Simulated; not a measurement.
**SbAsSe$_{4}$: single-point calculation**

System: SbAsSe$_{4}$ (I-4, 6 atoms in the cell).
Method: DFT, r2SCAN+rVV10, plane waves, PAW, no spin polarisation.

The structure was built on a prototype by a generator; it need not be a known phase. The geometry comes from this level: r2scan-rvv10.

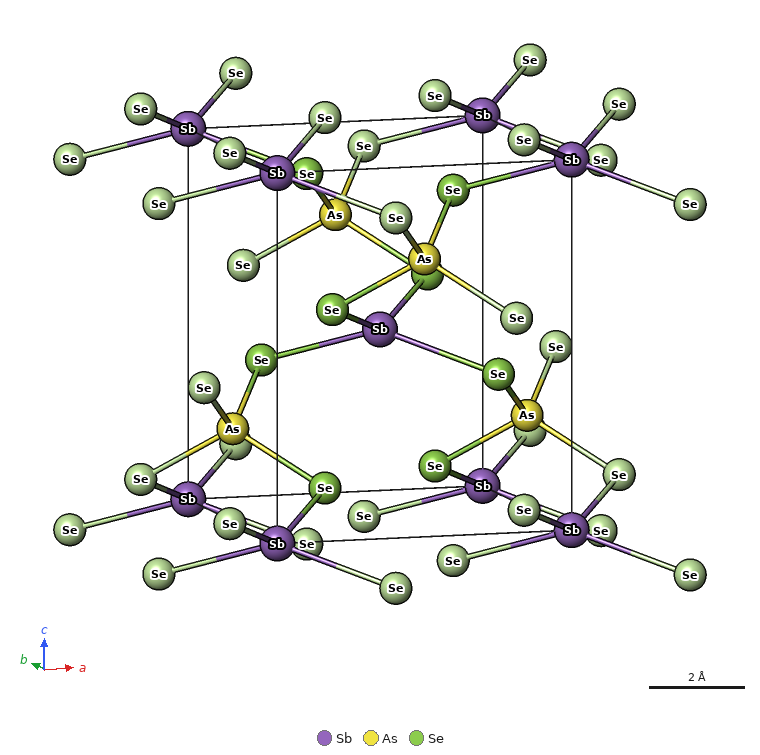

**Figure 1.** The structure as given in the input (ball-and-stick view of the cell 2 times as large as that of the calculation, set on its symmetry axes, seen slightly off an axis; neighbours outside the cell are drawn fainter). An atom can appear more than once, as a periodic image. Near neighbours in the periodic cell (some may lie outside the picture): Sb has 4 Se at 2.82 Å; As has 4 Se at 2.36 Å; Se has 1 As at 2.36 Å and 1 Sb at 2.82 Å.

## Input file
```yaml
crystal:
  lattice:
    - [-3.2596711481, 3.2596711481, 3.9714512329]
    - [3.2596711481, -3.2596711481, 3.9714512329]
    - [3.2596711481, 3.2596711481, -3.9714512329]
  atoms:
    - { symbol: Sb, position: [0.0, 0.0, 0.0] }
    - { symbol: As, position: [0.75, 0.25, 0.5] }
    - { symbol: Se, position: [0.1578461722, 0.5743975223, 0.9356280325] }
    - { symbol: Se, position: [0.6387694898, 0.2222181397, 0.0643719675] }
    - { symbol: Se, position: [0.7777818603, 0.8421538278, 0.41655135] }
    - { symbol: Se, position: [0.4256024777, 0.3612305102, 0.58344865] }
kpoints:
  mp_grid: { grid: [6, 6, 6] }
  band_path:
    path:
      - [0.0, 0.0, 0.0]
      - [0.0, 0.0, 0.5]
      - [0.25, 0.25, 0.25]
      - [0.0, 0.5, 0.0]
      - [0.5, 0.5, -0.5]
      - [0.4184182373, 0.5815817627, -0.4184182373]
      - [-0.4184182373, 0.4184182373, 0.4184182373]
      - [-0.3368364745, 0.3368364745, 0.5]
      - [0.5, 0.5, -0.3368364745]
    npoints: 1
hamiltonian:
  xc: r2scan
  dispersion: rvv10
scf:
  occupations: { method: fermi_dirac, width: 0.03 }
  n_extra_bands: 5
output:
  forces: true
  stress: true
  eigenvalues: true
```

Run on 2 threads of Arm Neoverse V2, 24 GiB of memory available, shared host.

Launched with:
```bash
dft run input.yaml --threads 2 --pin off --max-ram 2211MiB --backend cpu --events-out ev --progress --plain --runs-dir out
```

## The program's output
```
scf.n_extra_bands = 5 over 47 filled bands (N_el = 94.0): the run solves 52 bands
Engine: dft, aarch64-unknown-linux-gnu
Pseudopotentials: kind: paw
Pseudopotential: Sb, paw, valence charge 15, recommended cutoff 500 eV (meta_gga), Sb.paw
Pseudopotential: As, paw, valence charge 15, recommended cutoff 500 eV (meta_gga), As.paw
Pseudopotential: Se, paw, valence charge 16, recommended cutoff 500 eV (meta_gga), Se.paw
Functional definition: r2SCAN+rVV10
  parameter k0 = 0.174
  parameter k1 = 0.065
  parameter a1 = 4.9479
  exchange = r2scan_x(k0 = k0, k1 = k1, a1 = a1)
  correlation = r2scan_c + rvv10(11.95, 0.0093)
Crystal: 6 atoms, lattice volume = 168.794 Å³
Basis set: ecut = 500 eV, 4251 PW (Γ), exchange–correlation on 200×200×200 points (64 copies of the dense FFT grid, shifted against one another)
Bands: 52, of which v1, the nominal top of the filled ones, is band 47 counted from 1 (46 counted from 0)
Symmetry: 4 space group operations
Space group: I-4 (ITA 82), of the structure as read, at distance tolerance 5.5e-5 Å
k-points: 36 of 216 (time reversal used)
Non-local potential: Sb, projectors of the file, l = 0: 2, l = 1: 2, l = 2: 2, l = 3: 2
Non-local potential: As, projectors of the file, l = 0: 2, l = 1: 2, l = 2: 3, l = 3: 1
Non-local potential: Se, projectors of the file, l = 0: 2, l = 1: 2, l = 2: 3, l = 3: 1
PAW form: soft (Blöchl's): semilocal exchange-correlation on the pseudo side does not see the compensation charge
rVV10 density: all electrons in the spheres
PAW frozen core: Sb, regenerated for the run's functional (the file was generated under x = pbe(κ = 0.804, μ = 0.2195149727645171), c = pbe(β = 0.06672455060314922))
PAW frozen core: As, regenerated for the run's functional (the file was generated under x = pbe(κ = 0.804, μ = 0.2195149727645171), c = pbe(β = 0.06672455060314922))
PAW frozen core: Se, regenerated for the run's functional (the file was generated under x = pbe(κ = 0.804, μ = 0.2195149727645171), c = pbe(β = 0.06672455060314922))
PAW one-centre angular grid: Sb, 590 points (default); XC on 160 Gauss nodes
PAW one-centre angular grid: As, 590 points (default); XC on 160 Gauss nodes
PAW one-centre angular grid: Se, 590 points (default); XC on 160 Gauss nodes
Initial density: superposition of atomic densities (neutral atoms: chi_scale 0, normalization atom), corrected by the library's trained network
Initial wavefunctions: pseudopotential atomic-orbital guess
Functional: x = r2scan, c = r2scan + rvv10(b = 11.95, C = 0.0093); τ floored in thin density (d = 2e-4 eV/Å³)
SCF iter   1: F=—  HF=-33267.503288 eV  |F-HF|=—  |Δ(HF+E_count)|=         —  Δρ=4.47e-3  dr2=8.21e-2  dr2_τ=1.34e-2  ethr=1.77e-3  ⟨swp⟩=7.0  Hψ=7337  notcnv=0
preconditioner: auto → LDOS  [metal: Δε(μ)=0.014 eV  Ē_g=8.514 eV  σ=0.030 eV  W_gap=0.12  n_scr=42 (ndim 8)  ℏωp=16.7 eV  f_vac=0.100  D(μ)=1.85/eV (n_scr^D=12)  β→1.0]
SCF iter   2: F=—  HF=-33267.521612 eV  |F-HF|=—  |Δ(HF+E_count)|=   1.83e-2  Δρ=1.92e-3  dr2=1.11e-2  dr2_τ=9.94e-4  ethr=8.73e-5  ⟨swp⟩=3.0  Hψ=4273  notcnv=0  defer=21
SCF iter   3: F=—  HF=-33267.514679 eV  |F-HF|=—  |Δ(HF+E_count)|=   6.93e-3  Δρ=5.57e-4  dr2=1.24e-3  dr2_τ=1.91e-5  ethr=1.18e-5  ⟨swp⟩=2.1  Hψ=3705  notcnv=0  defer=21
SCF iter   4: F=—  HF=-33267.514210 eV  |F-HF|=—  |Δ(HF+E_count)|=   4.68e-4  Δρ=1.54e-4  dr2=6.70e-5  dr2_τ=7.72e-7  ethr=1.32e-6  ⟨swp⟩=2.0  Hψ=3546  notcnv=0  defer=21
SCF iter   5: F=—  HF=-33267.514193 eV  |F-HF|=—  |Δ(HF+E_count)|=   1.70e-5  Δρ=3.28e-5  dr2=2.86e-6  dr2_τ=6.14e-8  ethr=7.13e-8  ⟨swp⟩=2.3  Hψ=2774  notcnv=0  defer=21
SCF iter   6: F=—  HF=-33267.514194 eV  |F-HF|=—  |Δ(HF+E_count)|=   4.45e-7  Δρ=9.13e-6  dr2=1.45e-7  dr2_τ=4.08e-9  ethr=3.04e-9  ⟨swp⟩=2.0  Hψ=2826  notcnv=0  defer=21
SCF iter   7: F=-33267.514194 eV  HF=-33267.514194 eV  |F-HF|=6.96e-9  |Δ(HF+E_count)|=   7.65e-8  Δρ=1.99e-6  dr2=5.29e-9  dr2_τ=2.12e-10  ethr=1.06e-10  ⟨swp⟩=7.6  Hψ=6957  notcnv=0
SCF 1 converged in 7 iterations: F = -33267.514194 eV  dr2 = 5.29e-9
  greatest PAW one-centre occupation: 1.000 electrons in one spin orbital (limit 2), on the Se atom at site 2 (counted from 0), in its partial waves of l = 2
```

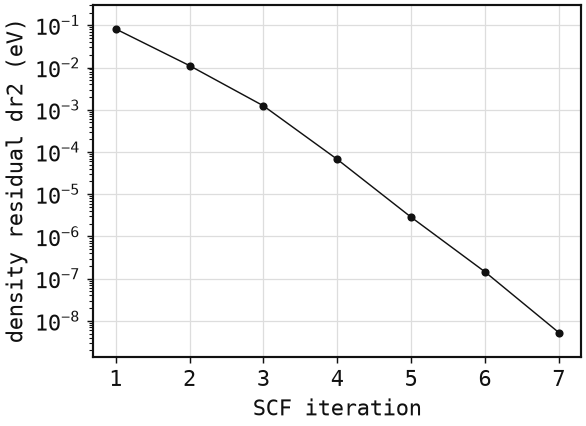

**Figure 2.** Convergence of the self-consistent field: density residual dr2 against the SCF iteration. The residual falls at every step.

```
NSCF: frozen V_eff on 9 k-points
SCF converged after 7 iterations
Free energy (F): -33267.514194 eV
Harris-Foulkes:  -33267.514194 eV  (|F-HF|=6.96e-9)
Internal energy: -33267.509179 eV  (E = F + TS)
E sigma→0 (E₀):  -33267.511687 eV
Entropy (-TS):   -0.005015 eV (-0.836 meV/atom)
Fermi energy:    6.943867 eV
--- Per-component energies (eV) ---
  E_band       = -2176.048956
  E_kinetic    = 777.549645
  E_local      = -14430.455313  (includes V_loc(G=0)·N_el)
  E_nonlocal   = -2685.929801
  E_hartree    = 7097.181565
  E_xc         = -582.781227
  E_vxc        = -603.757752  (∫ρ·V_xc dr)
  E_paw        = -14150.165620  (= ΣΔE_a)
  E_vpaw       = 539.669916  (= ΣTr[D̂ρ^β])
  E_aug_tail   = -0.000842  (compensation charges beyond the density's cutoff)
  E_vtau       = 32.509216  (kinetic-family band-sum trace: ∫τ·v_τ [+ j·A + Jᵃ·Aᵃ] dr)
  E_ewald      = -9284.897135
  E_core_change = -8.010452  (= ΣΔE_core)
  E_smearing   = -0.005015  (= −TS)
  E_closure    = 0.000000  (closes the sum)
  Σ components = -33267.514194   (vs F -33267.514194, Δ=0.00e0)
--- Forces (eV/Å), atoms counted from 1 ---
  atom   1  Sb    -0.00000000    -0.00000000     0.00000000
  atom   2  As     0.00000000    -0.00000000     0.00000000
  atom   3  Se    -0.00050746    -0.00002125    -0.00031452
  atom   4  Se     0.00050746     0.00002125    -0.00031452
  atom   5  Se     0.00002125    -0.00050746     0.00031452
  atom   6  Se    -0.00002125     0.00050746     0.00031452
  max |Σ_I F_I| component: 3.12e-17 eV/Å
--- Stress (GPa, compression-positive) ---
        0.000262       0.000000      -0.000000
       -0.000000       0.000262      -0.000000
       -0.000000      -0.000000       0.010382
  P = ⅓ Tr σ = 0.0036 GPa (0.036 kbar)
--- Band table (eV; the first three rows and the last of 36) ---
  k-point 0: bands = ["-41.5951", "-41.5940", "-41.5940", "-41.5935", "-41.5664", "-41.5663", "-41.5663", "-41.5662", "-41.4794", "-41.4791", "-41.4790", "-41.4790", "-41.3674", "-41.3672", "-41.3672", "-41.3671", "-41.3575", "-41.3570", "-41.3570", "-41.3569", "-30.7122", "-30.7084", "-30.7084", "-30.6932", "-30.6900", "-23.4707", "-23.4666", "-23.4666", "-23.4587", "-23.4537", "-8.8741", "-6.2419", "-6.2419", "-5.6520", "-3.6758", "-1.6879", "1.0616", "1.0616", "1.7579", "3.2957", "3.7045", "3.7045", "5.2937", "5.4708", "5.8060", "5.8060", "6.5375", "8.4056", "8.7904", "9.9310", "10.4113", "10.4113"]
  k-point 1: bands = ["-41.5951", "-41.5942", "-41.5940", "-41.5934", "-41.5665", "-41.5664", "-41.5662", "-41.5661", "-41.4794", "-41.4791", "-41.4790", "-41.4790", "-41.3675", "-41.3672", "-41.3672", "-41.3671", "-41.3575", "-41.3571", "-41.3570", "-41.3569", "-30.7122", "-30.7084", "-30.7084", "-30.6932", "-30.6900", "-23.4707", "-23.4666", "-23.4665", "-23.4587", "-23.4537", "-8.7800", "-6.3762", "-6.2932", "-5.7696", "-3.5412", "-1.7233", "1.2280", "1.4138", "1.7905", "3.0483", "3.4988", "4.1486", "4.8807", "5.4645", "5.6753", "6.2766", "6.6928", "8.1266", "8.8714", "9.6181", "10.0138", "10.5071"]
  k-point 2: bands = ["-41.5951", "-41.5944", "-41.5940", "-41.5932", "-41.5666", "-41.5665", "-41.5661", "-41.5660", "-41.4793", "-41.4792", "-41.4791", "-41.4789", "-41.3675", "-41.3673", "-41.3672", "-41.3671", "-41.3575", "-41.3571", "-41.3570", "-41.3568", "-30.7122", "-30.7084", "-30.7084", "-30.6932", "-30.6900", "-23.4707", "-23.4666", "-23.4665", "-23.4587", "-23.4537", "-8.5509", "-6.6648", "-6.3726", "-6.0443", "-3.1524", "-1.9364", "1.5004", "1.9420", "2.2184", "3.0758", "3.3939", "3.9760", "5.1686", "5.2742", "5.7440", "5.8977", "6.7360", "7.7101", "8.5171", "9.4613", "9.9309", "10.6104"]
  k-point 35: bands = ["-41.5955", "-41.5940", "-41.5940", "-41.5931", "-41.5668", "-41.5663", "-41.5663", "-41.5658", "-41.4793", "-41.4791", "-41.4791", "-41.4789", "-41.3675", "-41.3673", "-41.3673", "-41.3670", "-41.3574", "-41.3571", "-41.3571", "-41.3568", "-30.7122", "-30.7084", "-30.7084", "-30.6932", "-30.6900", "-23.4707", "-23.4664", "-23.4664", "-23.4586", "-23.4537", "-8.1774", "-6.8806", "-6.4778", "-6.4778", "-2.6545", "-2.5584", "2.5570", "2.5570", "2.8692", "3.4167", "3.4167", "3.4467", "4.0742", "5.6627", "6.1253", "6.1253", "6.3685", "6.4848", "9.0654", "9.0654", "9.4952", "10.5792"]
```

## Summary

| quantity | value |
| --- | --- |
| outcome | converged |
| space group (tolerance 0.01 Å) | I-4 (82) |
| electrons treated | 94 |
| free energy | −33267.5142 eV |
| Fermi energy | 6.944 eV |
| band gap | none (metallic) |
| pressure | 0.00 GPa |
| largest force (length of the vector) | 0.001 eV/Å |
| wall time | 38 s (CPU time 75 s) |
| peak memory | 1.1 GiB |
